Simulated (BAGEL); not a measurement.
# HF/6-31G(d) (density fitting with qzvpp-jkfit, spherical functions) run of KCl (SMILES [Cl][K])

What is the vertical singlet–triplet gap of KCl at HF/6-31G* (density fitting with qzvpp-jkfit, spherical functions)? 

The calculation is run with BAGEL 1.2.2.

6 further runs of the same task are left out: 4 that didn't finish, 2 set aside as unsound or not needed. Runs told in other sessions of the task aren't counted.

**1. The system as given**

KCl: 2 atoms, total charge 0, spin state singlet. SMILES: `[Cl][K]`. The shape is that of a PBE0-D4/def2-TZVP optimisation.

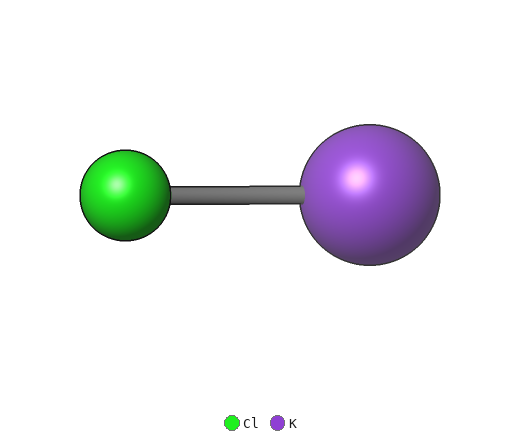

The structure, seen from a chosen angle (chlorine green, potassium purple).

**2. A single-point energy at HF/6-31G(d) (density fitting with qzvpp-jkfit, spherical functions)**

Contents of hf.json:

```json
{ "bagel": [

{
  "title": "molecule",
  "basis": "6-31gs.json",
  "df_basis": "qzvpp-jkfit",
  "angstrom": true,
  "geometry": [
    { "atom": "Cl", "xyz": [    1.142550,   -0.405560,    0.575750 ] },
    { "atom": "K", "xyz": [   -1.142550,    0.405560,   -0.575750 ] }
  ]
},
{
  "title": "hf",
  "charge": 0
},
{
  "title": "print",
  "file": "orbitals.molden",
  "orbitals": true
}

]}
```

The basis set 6-31G* is read from a file made from the Basis Set Exchange's data (not shown).

On the command line:

```sh
$ BAGEL_NUM_THREADS=1 BAGEL hf.json > hf.out
```

Output:

```text
* using 1 threads per process

  ===============================================================
  ===============================================================

  *** Geometry ***

  { "atom" : "Cl", "xyz" : [      2.159107,     -0.766397,      1.088010 ] },
  { "atom" : "K", "xyz" : [     -2.159107,      0.766397,     -1.088010 ] },

  Number of auxiliary basis functions:      288

  Since a DF basis is specified, we compute 2- and 3-index integrals:
    o Being stored without compression. Storage requirement is 0.006 GB

  Number of basis functions:       50
  Number of electrons      :       36

    * METHOD: MOLECULE                             0.06

  *** RHF ***

  === Nuclear Repulsion ===
    63.6751665538

      * DIIS with orbital gradients will be used.

  === RHF iteration (6-31gs.json) ===
      0      -1058.62540433          0.01021003           0.01
      1      -1058.67714379          0.00343101           0.01
      2      -1058.68386523          0.00030820           0.01
      3      -1058.68392248          0.00005067           0.01
      4      -1058.68392430          0.00001558           0.01
      5      -1058.68392448          0.00000370           0.01
      6      -1058.68392449          0.00000062           0.01
      7      -1058.68392449          0.00000013           0.01
      8      -1058.68392449          0.00000003           0.01
      9      -1058.68392449          0.00000001           0.01
    * SCF iteration converged.

    * Permanent dipole moment:
           (    3.660471,    -1.299322,     1.844572) a.u.

    * METHOD: HF                                   0.13

    * METHOD: PRINT                                0.00

  ===============================================================
```

Wall time 0.34 s (1 thread of Intel Xeon 6975P-C (Granite Rapids), shared host).

**3. The triplet at the same level**

Contents of job.json:

```json
{ "bagel" : [

{
  "title" : "molecule",
  "basis" : "6-31gs.json",
  "df_basis" : "qzvpp-jkfit",
  "angstrom" : "true",
  "geometry" : [
    { "atom" : "Cl", "xyz" : [       1.142550,      -0.405560,       0.575750 ] },
    { "atom" : "K", "xyz" : [      -1.142550,       0.405560,      -0.575750 ] }
  ]
},

{ "title" : "uhf", "nopen" : 2 },

{ "title" : "print", "file" : "orbitals.molden", "orbitals" : "true" }

]}
```

The basis set 6-31G* is read from a file made from the Basis Set Exchange's data (not shown).

On the command line:

```sh
$ BAGEL_NUM_THREADS=1 BAGEL job.json > job.out
```

Output:

```text
* using 1 threads per process

  ===============================================================
  ===============================================================

  *** Geometry ***

  { "atom" : "Cl", "xyz" : [      2.159107,     -0.766397,      1.088010 ] },
  { "atom" : "K", "xyz" : [     -2.159107,      0.766397,     -1.088010 ] },

  Number of auxiliary basis functions:      288

  Since a DF basis is specified, we compute 2- and 3-index integrals:
    o Being stored without compression. Storage requirement is 0.006 GB

  Number of basis functions:       50
  Number of electrons      :       36

    * METHOD: MOLECULE                             0.06

  *** Open-shell HF ***

  === Nuclear Repulsion ===
    63.6751665538

      * DIIS with orbital gradients will be used.

  === UHF iteration (6-31gs.json) ===
      0      -1058.51969737          0.00587736           0.02
      1      -1058.53468794          0.00132818           0.02
      2      -1058.53684661          0.00052826           0.02
      3      -1058.53741322          0.00020415           0.02
      4      -1058.53750329          0.00009978           0.02
      5      -1058.53752417          0.00004143           0.02
      6      -1058.53752602          0.00001584           0.02
      7      -1058.53752649          0.00000556           0.02
      8      -1058.53752653          0.00000199           0.02
      9      -1058.53752654          0.00000065           0.02
     10      -1058.53752654          0.00000025           0.02
     11      -1058.53752654          0.00000009           0.02
     12      -1058.53752654          0.00000002           0.02
     13      -1058.53752654          0.00000000           0.02
    * SCF iteration converged.

    * S^2 (UHF) is 2.0056

    * Permanent dipole moment:
           (   -1.167682,     0.414481,    -0.588414) a.u.

    * METHOD: UHF                                  0.29

    * METHOD: PRINT                                0.00

  ===============================================================
```

It took 0.5 s on 1 thread of Intel Xeon 6975P-C (Granite Rapids), shared host.

**4. What came out**

At HF/6-31G* (density fitting with qzvpp-jkfit, spherical functions):

```
                                        quantity           value
                           singlet: total energy  -1058.68392 Eh
                          singlet: dipole moment         10.93 D
                            singlet: HOMO energy        -9.06 eV
                            singlet: LUMO energy        -0.34 eV
                          singlet: HOMO–LUMO gap         8.72 eV
                           triplet: total energy  -1058.53753 Eh
                          triplet: dipole moment          3.49 D
                                   triplet: ⟨S²⟩           2.006
vertical energy of the triplet above the singlet        3.984 eV
```

**Reading.** At this shape the triplet lies 3.98 eV (384 kJ/mol) above the singlet.
